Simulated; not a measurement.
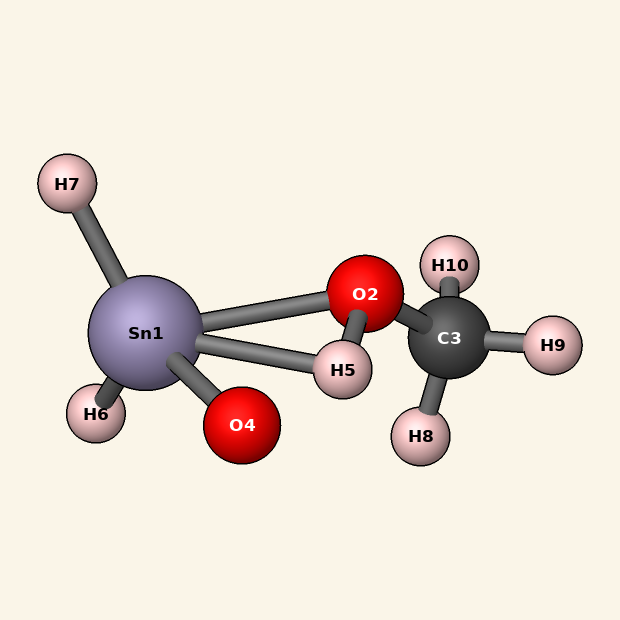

The questions are on Mulliken charges. Geometry: start. Level of theory: RKS PBE0-D4/def2-SVP, core potentials on Sn.

Q: Which atom carries the highest charge (most positive or least negative)?

A: Sn1 (0.78 e).

Q: And the lowest?

A: O4 (−0.62 e).

List the Mulliken charges.

```
atom  value (e)
 Sn1       0.78
  O2      −0.52
  C3       0.11
  O4      −0.62
  H5       0.30
  H6      −0.09
  H7      −0.08
  H8       0.03
  H9       0.05
 H10       0.04
```

Mulliken values depend strongly on the basis set and can even reverse the polarity of a bond.

Timing: the PBE0-D4/def2-SVP run behind this (10 atoms in its input) took 51 s (wall time) on 4 threads of Arm Neoverse V2. The host was shared, so the time is rough. The program was a development build.
